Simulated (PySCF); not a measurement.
```xyz
20
charge 0, multiplicity 1
C     3.0269    0.6035   -0.4434
C     1.7004    0.7014   -0.5385
C     0.7510   -0.3767   -0.1438
C    -0.3031   -0.8676   -1.1760
C    -1.3228   -0.8974   -0.0654
C    -2.5018   -1.4810    0.1178
C    -0.4213   -0.0953    0.8541
C    -0.8437    1.3440    1.0204
F     0.0895    2.0600    1.6537
F    -1.9678    1.4255    1.7390
F    -1.0803    1.9484   -0.1533
H     3.6843    1.4158   -0.7634
H     3.5055   -0.2954   -0.0407
H     1.2570    1.6163   -0.9476
H     1.3160   -1.2369    0.2454
H    -0.5341   -0.0889   -1.9217
H    -0.0871   -1.8082   -1.7045
H    -3.0428   -1.3797    1.0622
H    -2.9662   -2.0765   -0.6729
H    -0.2795   -0.4916    1.8712
```

Work out the structure from the coordinates.

It has 20 atoms: 8 carbon, 9 hydrogen and 3 fluorine (C₈H₉F₃). As SMILES it reads `C=C[C@@H]1CC(=C)[C@@H]1C(F)(F)F`. Independent rings (smallest set): 1 of 4 members. Among its groups: alkene, C–F bond. This geometry has C1 symmetry. Coordination, clear cases only: 3 C trigonal planar; 1 C tetrahedral.

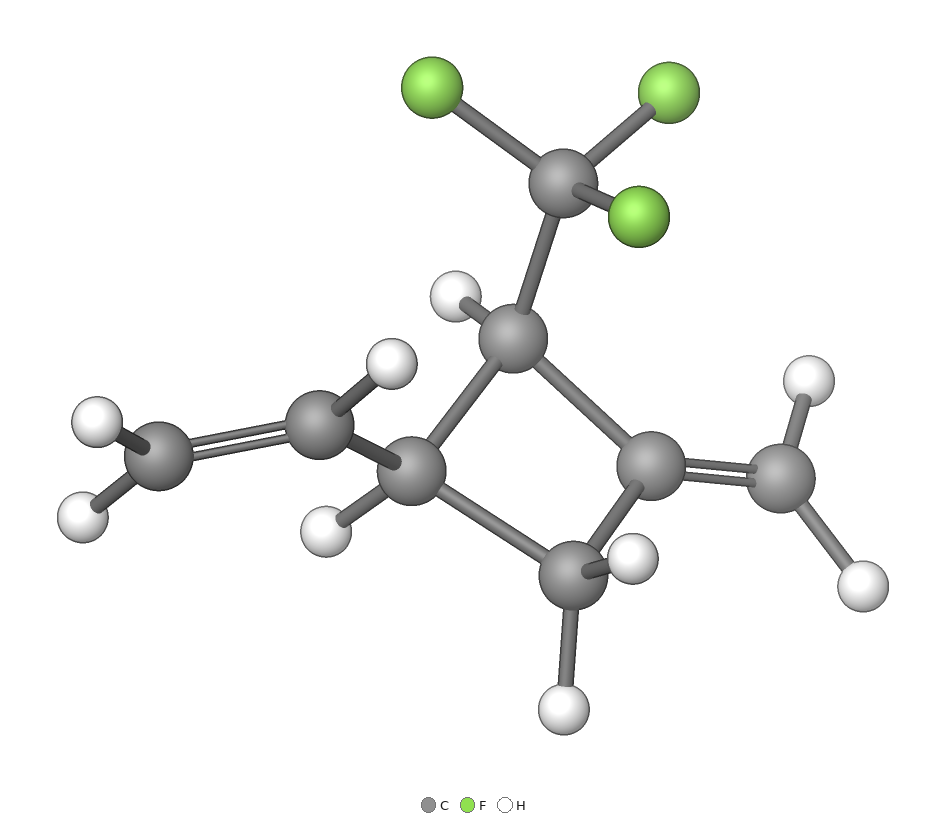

Source: calculation with PySCF.

Timing: the PBE0/pcSseg-1 NMR shielding run behind this (20 atoms in its input) took 2.2 min of wall time on one thread (processor not recorded).
